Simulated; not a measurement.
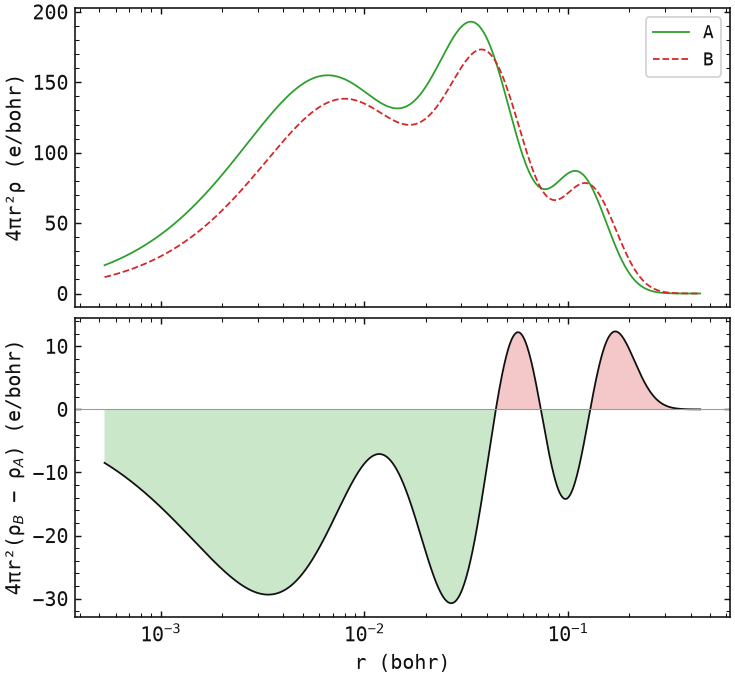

Two nuclei with the same 18 electrons, [Ar], were computed: Am⁷⁷⁺; Lr⁸⁵⁺. The calculation used the in-house radial solver at this level: scalar-relativistic Kohn-Sham, PBE, spin-polarised, spherical densities, point nucleus.

The plot shows both radial densities and the radial density of run B less that of run A; on the logarithmic r axis, areas aren't charges.

Assign A and B and describe the change of the density.

Answer. A is Lr⁸⁵⁺; B is Am⁷⁷⁺. B holds 1.3 electrons more than A where the difference is positive (most at r = 0.17 bohr) and 1.3 electrons fewer where it is negative (most at r = 0.027 bohr), with no net change. The larger nuclear charge draws every shell in.

Time and hardware: of two timed runs behind this, the shorter took 0.12 s of wall time and the longer 0.13 s, on one thread (processor not recorded).
